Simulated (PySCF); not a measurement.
**B₂H₈NO₃Si₂ (doublet): density, localisation and related maps**

Input file:

```
{"job": {"kind": "epr"}, "charge": 0, "multiplicity": 2}
Si     0.497193     1.821870     0.074579
O      0.869490     0.336021    -0.567428
B      1.956513    -0.503139    -0.537088
O      3.136869    -0.045499    -0.041789
O      1.841857    -1.778290    -0.991679
B     -2.125224     0.735610     0.421062
Si    -1.499485    -1.177160     0.702542
N     -1.256286     1.823928     0.206058
H      0.873348     2.934304    -0.862327
H      3.811317    -0.732192    -0.046226
H      0.932091    -1.985346    -1.233166
H     -3.316409     0.968359     0.438520
H     -1.155579    -1.848608    -0.598287
H     -0.300667    -1.301007     1.595981
H     -2.584809    -2.002811     1.324568
H     -1.691732     2.741560     0.135938
```

Run with:

```sh
OMP_NUM_THREADS=1 python cluster_run.py task.json out
```

Geometry: PBE0-D3(BJ)/def2-SVP.

Theory: PySCF, UKS B3LYP, IGLO-III on B N O Si, pcH-1 on H, non-relativistic, mean-field spin-orbit, GIAO.

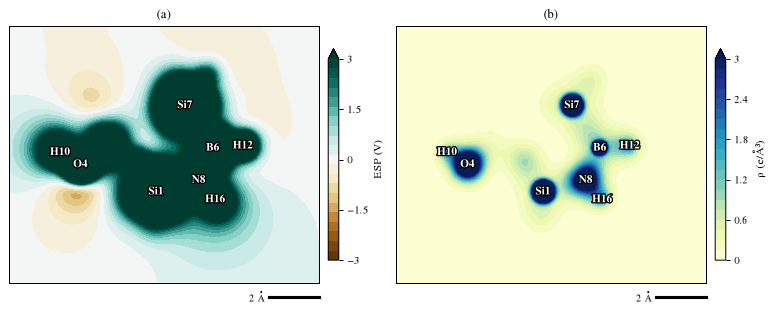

Figure 1. (a) molecular electrostatic potential; (b) electron density on the plane of atoms Si1, N8 and H16.

Interpret the plot.

Atoms in the plane: Si, O, B, N and H.
B–N (1.41 Å): ρ is about 1.9 e/Å³ halfway.
Si–N (1.76 Å): ρ is about 1 e/Å³ halfway.
Si–B (2.03 Å): ρ is about 0.79 e/Å³ halfway.
O–H (0.96 Å): the density is about 3.8 e/Å³ at the midpoint.
N–H (1.02 Å): ρ at the midpoint is about 2.8 e/Å³.
In this plane, outside the dense part of the molecule, the potential is most negative (−1.4 V) near O4.

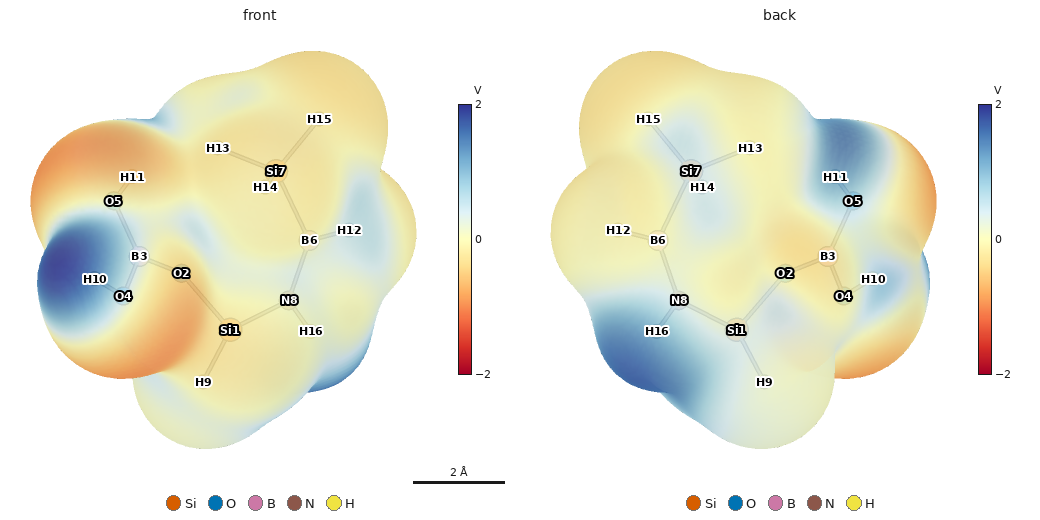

Figure 2. The molecular electrostatic potential painted on the density surface at 0.001 e/bohr³, seen from the front and from behind; the colour scale runs from red (negative) to blue (positive).

Which sites attract a positive test charge, and which a negative one?

A positive charge is drawn to the negative regions and a negative charge to the positive ones. The most negative region (about −0.9 V) lies over O4 and O5, the most positive (about +1.9 V) over H10.

The PySCF run behind this (16 atoms in its input) took 3 min of wall time on one thread of Intel Xeon Platinum 8259CL, with a peak memory of 1.5 GiB. The host was shared with other jobs.
